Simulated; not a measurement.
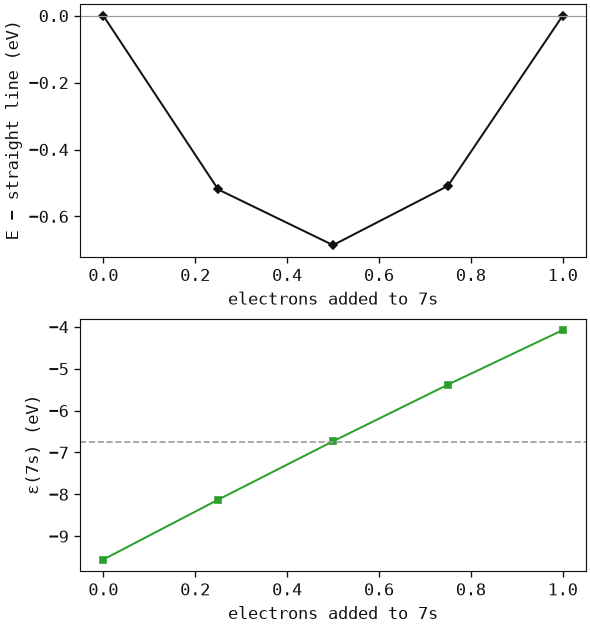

The occupation of the 7s shell is varied from Fm⁺ ([Rn] 5f12 7s1) to Fm ([Rn] 5f12 7s2), with spherical fractional occupations. The plot shows the total energy less the straight line between the end points, and the eigenvalue of 7s (the dashed line is minus the energy to take the whole electron out). The values are computed.

> Was this Hartree-Fock or a semilocal functional, and how does the plot tell?

It was a semilocal functional (LDA, GGA or meta-GGA): scalar-relativistic Kohn-Sham, PBEsol, spin-unpolarised, spherical densities, point nucleus, computed with the in-house radial solver. The curve is convex (below the straight line), with the largest deviation among the points computed, −0.69 eV, at 0.5. The end points differ by 6.76 eV, the energy to take the electron out. The eigenvalue, which is the slope of the energy (Janak's theorem), moves from −9.56 eV at 0 to −4.08 eV at 1; for a straight line it would stay constant, and a parabola would sag by an eighth of this change, scaled to a whole electron, 0.69 eV. Convexity is the delocalisation error: fractional charges are too low in energy. For an s shell Hartree-Fock would as a rule bend the other way.

Time and hardware: 5 timed runs behind this took 0.18 s of wall time each, on one thread (processor not recorded).
